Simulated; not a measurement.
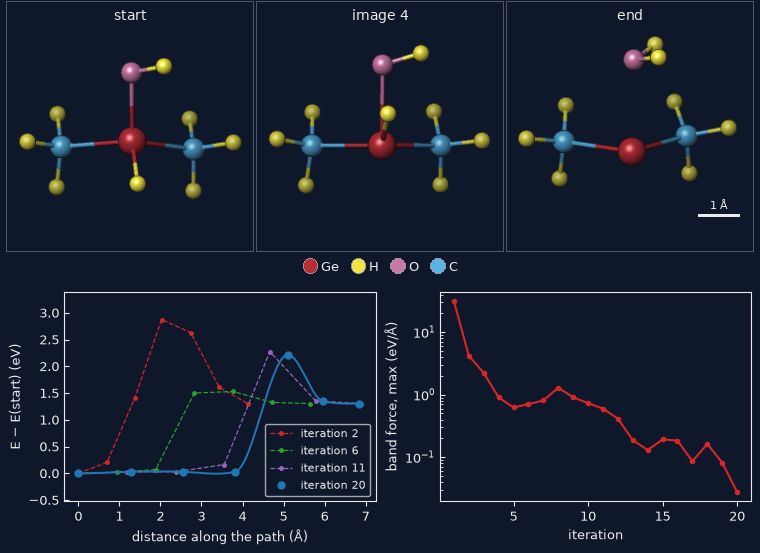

A search for the minimum-energy path of C₂H₈GeO by the nudged elastic band. Images are numbered from 0 (start) to 6 (end). The plot follows the band through its iterations. A ball-and-stick model, seen from a free direction.

Method: RKS PBE/def2-SVP.

The input:
```yaml
crystal:
  periodic: [false, false, false]
  atoms:
    - { symbol: Ge, position_ang: [0.021769, -0.052931, 0.186137] }
    - { symbol: H, position_ang: [-0.022113, -0.167665, 1.745998] }
    - { symbol: O, position_ang: [1.743515, 0.137293, -0.350609] }
    - { symbol: H, position_ang: [2.2926, -0.595491, -0.017778] }
    - { symbol: C, position_ang: [-0.839197, 1.586627, -0.440534] }
    - { symbol: H, position_ang: [-1.918067, 1.583732, -0.187259] }
    - { symbol: H, position_ang: [-0.366359, 2.471899, 0.027457] }
    - { symbol: H, position_ang: [-0.731602, 1.668771, -1.540146] }
    - { symbol: C, position_ang: [-0.772232, -1.659921, -0.627276] }
    - { symbol: H, position_ang: [-1.82899, -1.767033, -0.307329] }
    - { symbol: H, position_ang: [-0.742507, -1.58191, -1.73252] }
    - { symbol: H, position_ang: [-0.225519, -2.575373, -0.32364] }
basis:
  gaussian: { orbitals: def2-SVP }
hamiltonian:
  xc: pbe
neb:
  order_check: false
  images: 5
  f_tol: 0.05
  max_iterations: 60
  initial_path: linear
  final_atoms:
    - { symbol: Ge, position_ang: [-0.90692276, 0.06475678, 0.72926623] }
    - { symbol: H, position_ang: [1.57184905, -0.55380177, 1.57700383] }
    - { symbol: O, position_ang: [1.3817531, -0.0525641, 0.75873341] }
    - { symbol: H, position_ang: [1.57611757, -0.68307412, 0.03408014] }
    - { symbol: C, position_ang: [-0.84191541, 1.55077848, -0.64364743] }
    - { symbol: H, position_ang: [-1.851386, 1.62503273, -1.10586525] }
    - { symbol: H, position_ang: [-0.61895447, 2.5307254, -0.1755675] }
    - { symbol: H, position_ang: [-0.113894, 1.36541518, -1.46148195] }
    - { symbol: C, position_ang: [-0.86980148, -1.47321892, -0.61576796] }
    - { symbol: H, position_ang: [-0.63860194, -2.45033086, -0.14152847] }
    - { symbol: H, position_ang: [-1.89278311, -1.56478793, -1.04413738] }
    - { symbol: H, position_ang: [-0.18416255, -1.31093288, -1.47858667] }
```

Command:
```bash
dft run input.yaml --threads 4 --pin off --max-ram 5120MiB --backend cpu --events-out ev --progress --plain --runs-dir out
```

Judge this run.

The run is converged, with reservations. The band converged in 20 iterations. The largest component of the band force went from 31 to 0.028 eV/Å. The climbing image converged on the top of the path. Its curvatures weren't checked. The straight starting path can push atoms close together and costs iterations. The first iteration put the highest image at 11.86 eV. The highest point, image 4, lies 2.22 eV above the start and 0.91 eV above the end; the end is at +1.30 eV relative to the start.

Cost: 79 s on 4 threads of Intel(R) Xeon(R) Platinum 8488C (Sapphire Rapids), on a shared host, peak memory 0.18 GiB.
